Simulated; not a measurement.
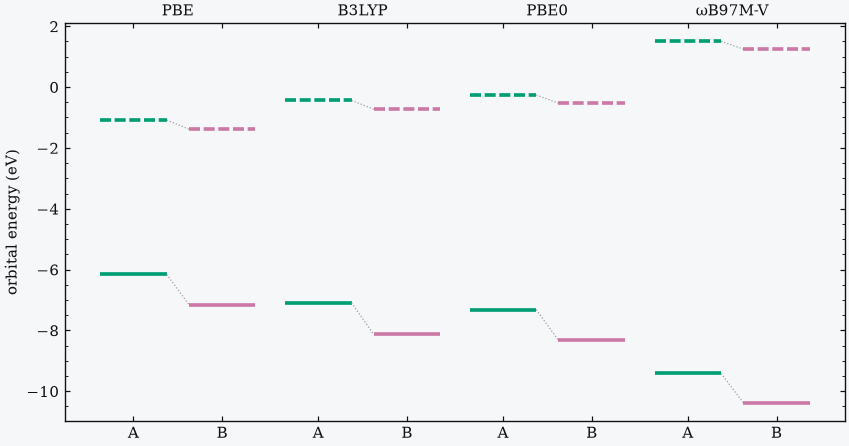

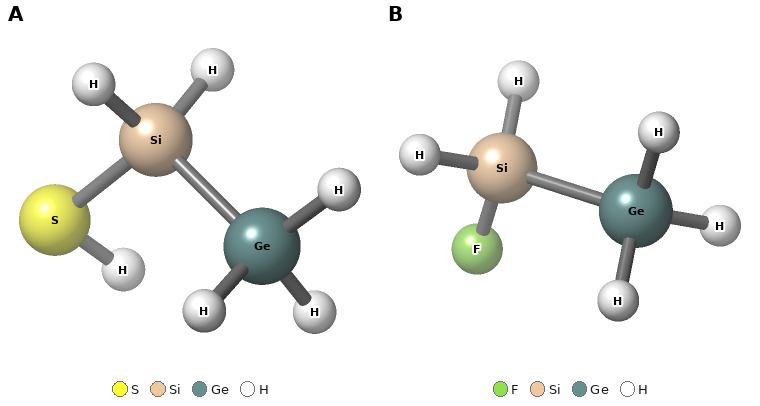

One change: A, GeSiH₆S (SMILES S[SiH2][GeH3]), becomes B, GeSiH₅F (SMILES F[SiH2][GeH3]). SH on Si is replaced by F. HOMO (solid) and LUMO (dashed) computed in def2-TZVPP at PBE0-D4/def2-TZVP geometries, both minima by their frequencies, gas phase. Empty levels above zero depend strongly on the basis.

**What does the change do to HOMO and LUMO?**

PBE: the HOMO falls by 0.99 eV, the LUMO falls by 0.30 eV, and the separation goes from 5.07 to 5.77 eV. B3LYP: the HOMO falls by 1.04 eV, the LUMO falls by 0.29 eV, and the separation goes from 6.65 to 7.41 eV. PBE0: the HOMO falls by 1.01 eV, the LUMO falls by 0.27 eV, and the separation goes from 7.06 to 7.80 eV. ωB97M-V: the HOMO falls by 0.96 eV, the LUMO falls by 0.25 eV, and the separation goes from 10.92 to 11.63 eV.

**Do the functionals agree on the effect?**

They agree on the direction for both levels; the HOMO shift lies between −1.04 and −0.96 eV and the LUMO shift between −0.30 and −0.25 eV, while the separations themselves differ by up to 5.9 eV between functionals.
